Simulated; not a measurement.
A series of calculations on C$_{3}$H$_{8}$FGaSi

## 1. Relaxation

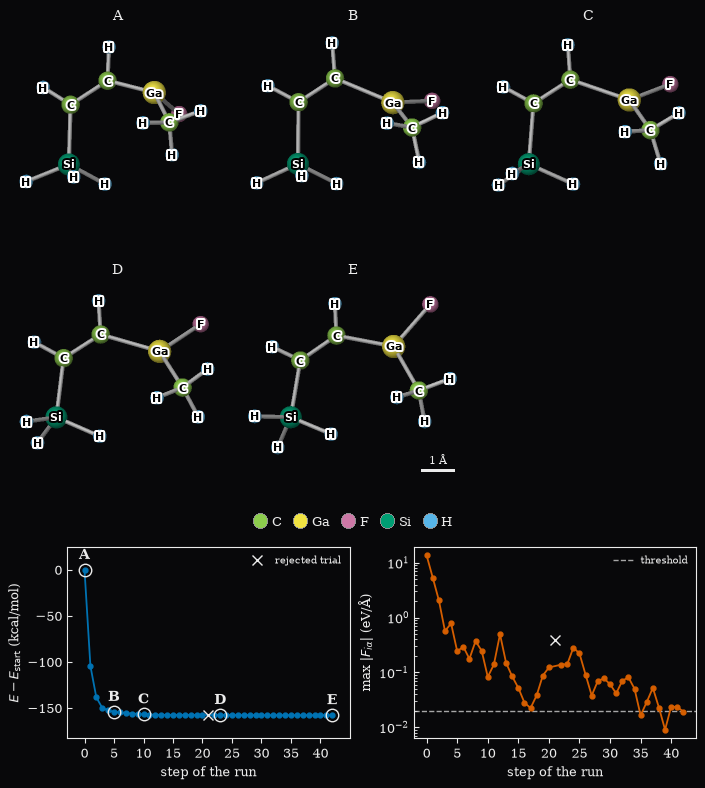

Frames of a relaxation of C₃H₈FGaSi, marked on the history of the run. The picture is a ball-and-stick view, seen at a tilt.

The run was meant to prepare an end point of a later path (hydrogen shift) calculation, from a guessed geometry; whether the relaxed structure still is that end point isn't judged here.

Level of theory: RHF/def2-SVP. Set-up: no spin polarisation; force threshold 0.02 eV/Å; at most 50 steps.

Question: What happens along the run?

Answer: The energy falls by 157.6 kcal/mol in 41 accepted moves (42 points after the start). Largest force component: 14 eV/Å at the start, 0.019 eV/Å at the end. The line search rejected the trial step at point 21 of the run, counted from 0. The forces were under the threshold at step 35 (counted from 0), but the run went on from there. The largest move after the best rigid fit is that of the F atom, 2.34 Å. Largest moves by element: F 2.34 Å, H 1.80 Å, C 0.64 Å, Si 0.52 Å, Ga 0.24 Å. Among the contacts that change: C–Ga 1.577 → 1.969 Å, C–Ga 1.604 → 1.972 Å, F–Ga 2.126 → 1.760 Å, Ga–Si 3.485 → 3.808 Å. Among the angles between lasting bonds that change: F–Ga–C 91.6° → 108.9°, Ga–C–H 101.8° → 112.8°, C–C–Si 121.5° → 128.8°. Among other motions, groups turn about C–Si by about 55°. From step 0 to 5: the F atom moves most (0.72 Å), energy −154.1 kcal/mol. From step 5 to 10: an H atom moves most (0.76 Å), energy −2.67 kcal/mol. From step 10 to 23: an H atom moves most (0.65 Å), energy −0.66 kcal/mol. From step 23 to 42: the F atom moves most (0.83 Å), energy −0.19 kcal/mol.

```json
{"step": "0", "E − E(0), kcal/mol": "0.00", "largest force component, eV/Å": "13.5942", "note": ""}
{"step": "1", "E − E(0), kcal/mol": "-104.16", "largest force component, eV/Å": "5.3606", "note": ""}
{"step": "2", "E − E(0), kcal/mol": "-138.15", "largest force component, eV/Å": "2.0708", "note": ""}
{"step": "3", "E − E(0), kcal/mol": "-149.52", "largest force component, eV/Å": "0.5693", "note": ""}
{"step": "4", "E − E(0), kcal/mol": "-152.23", "largest force component, eV/Å": "0.7833", "note": ""}
{"step": "5", "E − E(0), kcal/mol": "-154.06", "largest force component, eV/Å": "0.2432", "note": ""}
{"step": "6", "E − E(0), kcal/mol": "-154.42", "largest force component, eV/Å": "0.2951", "note": ""}
{"step": "7", "E − E(0), kcal/mol": "-155.38", "largest force component, eV/Å": "0.1768", "note": ""}
{"step": "8", "E − E(0), kcal/mol": "-155.77", "largest force component, eV/Å": "0.3728", "note": ""}
{"step": "9", "E − E(0), kcal/mol": "-156.16", "largest force component, eV/Å": "0.2489", "note": ""}
{"step": "10", "E − E(0), kcal/mol": "-156.74", "largest force component, eV/Å": "0.0829", "note": ""}
{"step": "12", "E − E(0), kcal/mol": "-157.07", "largest force component, eV/Å": "0.4965", "note": ""}
{"step": "13", "E − E(0), kcal/mol": "-157.20", "largest force component, eV/Å": "0.1489", "note": ""}
{"step": "15", "E − E(0), kcal/mol": "-157.26", "largest force component, eV/Å": "0.0521", "note": ""}
{"step": "17", "E − E(0), kcal/mol": "-157.29", "largest force component, eV/Å": "0.0224", "note": ""}
{"step": "18", "E − E(0), kcal/mol": "-157.30", "largest force component, eV/Å": "0.0383", "note": ""}
{"step": "20", "E − E(0), kcal/mol": "-157.33", "largest force component, eV/Å": "0.1232", "note": ""}
{"step": "22", "E − E(0), kcal/mol": "-157.37", "largest force component, eV/Å": "0.1386", "note": ""}
{"step": "23", "E − E(0), kcal/mol": "-157.40", "largest force component, eV/Å": "0.1415", "note": ""}
{"step": "25", "E − E(0), kcal/mol": "-157.43", "largest force component, eV/Å": "0.2221", "note": ""}
{"step": "27", "E − E(0), kcal/mol": "-157.47", "largest force component, eV/Å": "0.0379", "note": ""}
{"step": "29", "E − E(0), kcal/mol": "-157.51", "largest force component, eV/Å": "0.0781", "note": ""}
{"step": "30", "E − E(0), kcal/mol": "-157.52", "largest force component, eV/Å": "0.0611", "note": ""}
{"step": "32", "E − E(0), kcal/mol": "-157.55", "largest force component, eV/Å": "0.0704", "note": ""}
{"step": "34", "E − E(0), kcal/mol": "-157.56", "largest force component, eV/Å": "0.0505", "note": ""}
{"step": "35", "E − E(0), kcal/mol": "-157.57", "largest force component, eV/Å": "0.0165", "note": ""}
{"step": "37", "E − E(0), kcal/mol": "-157.57", "largest force component, eV/Å": "0.0523", "note": ""}
{"step": "39", "E − E(0), kcal/mol": "-157.58", "largest force component, eV/Å": "0.0090", "note": ""}
{"step": "40", "E − E(0), kcal/mol": "-157.58", "largest force component, eV/Å": "0.0238", "note": ""}
{"step": "42", "E − E(0), kcal/mol": "-157.58", "largest force component, eV/Å": "0.0193", "note": ""}
```

Limits of the set-up: Hartree-Fock leaves out electron correlation.

## 2. Relaxation

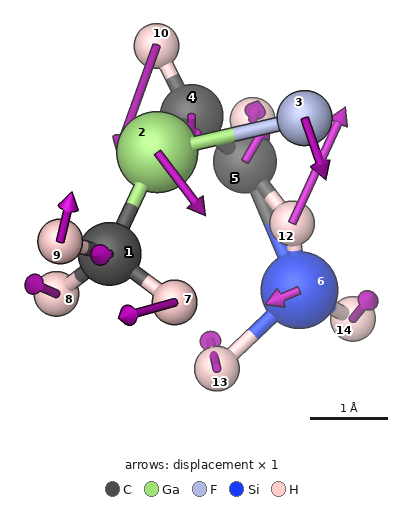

A relaxation of C$_{3}$H$_{8}$FGaSi. The starting structure is drawn; purple arrows show the displacements, at their true length. The two geometries are superimposed by the best rigid fit.

The picture is a ball-and-stick view, seen from a free direction.

The run was meant to prepare an end point of a later path (hydrogen shift) calculation, from a guessed geometry; whether the relaxed structure still is that end point isn't judged here.

Method: RHF/def2-SVP. (no spin polarisation; force threshold 0.02 eV/Å; at most 50 steps)

> Which element moves most?

Hydrogen: up to 1.74 Å, against 1.06 Å for gallium.

> What did the optimiser do to the structure, and how much energy did it gain?

The energy falls by 438.1 kcal/mol in 26 accepted moves (27 points after the start). Largest force component: 45 eV/Å at the start, 0.0086 eV/Å at the end. The line search rejected the trial step at point 26 of the run, counted from 0. The largest move after the best rigid fit is that of an H atom, 1.74 Å. Largest moves by element: H 1.74 Å, Ga 1.06 Å, F 0.89 Å, C 0.67 Å, Si 0.51 Å. Among the contacts that change: H–Si 0.907 → 2.808 Å, Ga–Si 3.485 → 2.572 Å, C–Si 1.829 → 2.465 Å, C–Si 2.809 → 2.288 Å. New bonds form, among them: Ga–Si (3.48 → 2.57 Å). Bonds break, among them: C–Si (1.83 → 2.47 Å), H–Si (0.91 → 2.81 Å). Among the angles between lasting bonds that change: F–Ga–C 91.6° → 108.3°, Ga–C–H 101.8° → 117.3°, H–C–H 129.9° → 116.0°.

Limits of the set-up: Hartree-Fock leaves out electron correlation.

## 3. Path

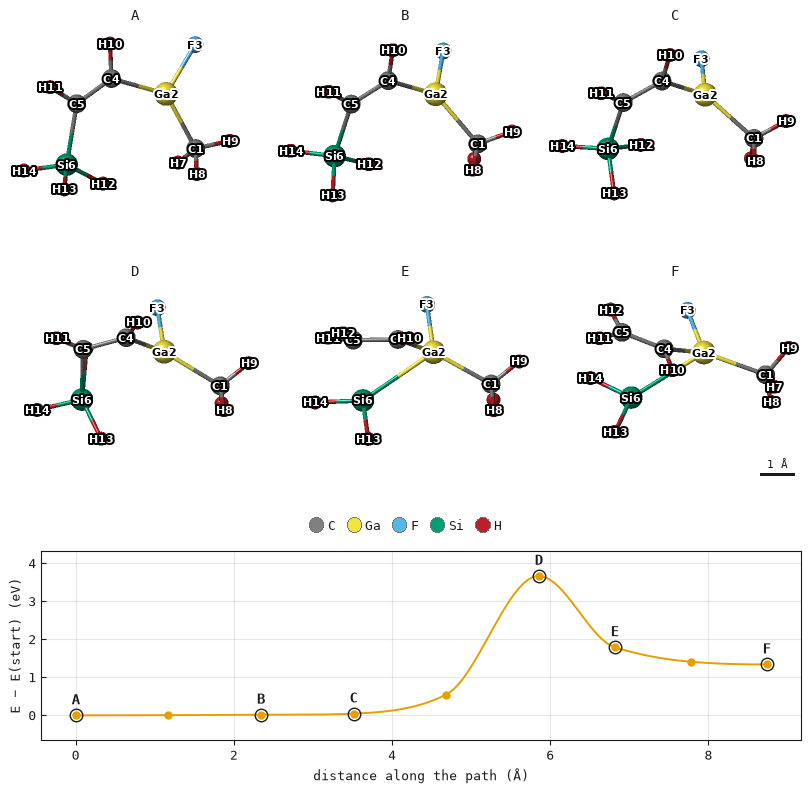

A search for the minimum-energy path of C₃H₈FGaSi by the nudged elastic band. Images are numbered from 0 (start) to 8 (end). Frames A to F are images 0, 2, 3, 5, 6, 8. The picture is a ball-and-stick view, seen at a tilt.

The calculation used an electronic-structure code, RHF/def2-SVP. Run with 7 movable images; climbing image; force threshold 0.05 eV/Å; iteration limit 60; starting path through a guess of the saddle point.

Q: Describe the mechanism and the energy profile.

A: The energy climbs by 3.67 eV to image 5 and then falls by 2.33 eV, so the end point sits at +1.34 eV. Breaking: C5–Si6 (1.88 → 1.96 at the top → 2.47 Å), Si6–H12 (1.48 → 1.56 at the top → 2.81 Å). Forming: C5–H12 (2.78 → 1.47 at the top → 1.08 Å), Ga2–Si6 (3.81 → 2.87 at the top → 2.57 Å). The band converged in 30 iterations, with a climbing image at the top. At the top, the vibrational analysis gives one imaginary mode (1661i cm⁻¹), as a transition state must have.

Limits of the set-up: Hartree-Fock leaves out electron correlation.

Cost: 12 min on 2 threads of Intel(R) Xeon(R) CPU @ 2.80GHz (Skylake/Cascade Lake) (shared host), peak memory 0.47 GiB.
